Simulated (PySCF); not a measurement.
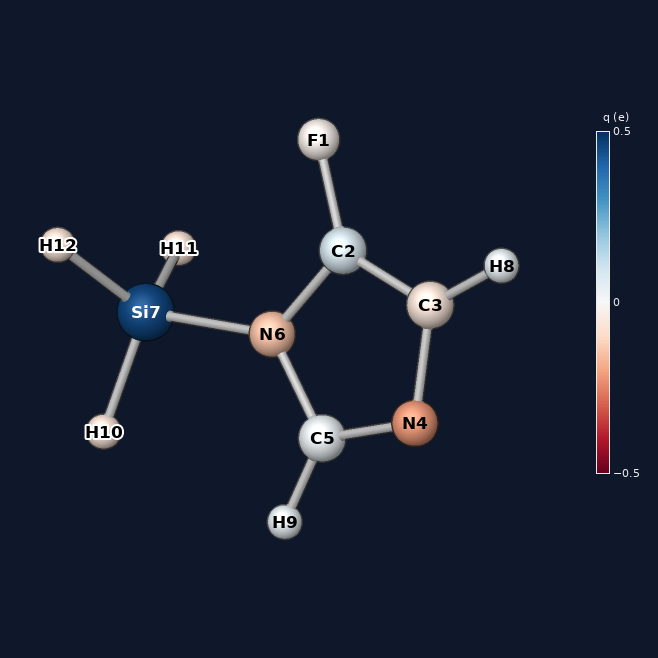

Atoms are coloured by their Hirshfeld charges. Computed geometry: PBE0-D3(BJ)/def2-SVP optimisation. No frequency run is at hand to confirm it as a minimum. Method: PBE0/STO-3G, gas phase (PySCF 2.14.0).

Give the Hirshfeld charges atom by atom.

```tsv
atom	value (e)
F1	−0.02
C2	0.07
C3	−0.06
N4	−0.21
C5	0.03
N6	−0.14
Si7	0.46
H8	0.03
H9	0.04
H10	−0.06
H11	−0.06
H12	−0.06
```

Run time: the PBE0/STO-3G NMR shielding run behind this (12 atoms in its input) took 3.3 s of wall time on one thread of Arm Neoverse V2, with a peak memory of 0.38 GiB. The host was shared with other jobs, which can slow a run.
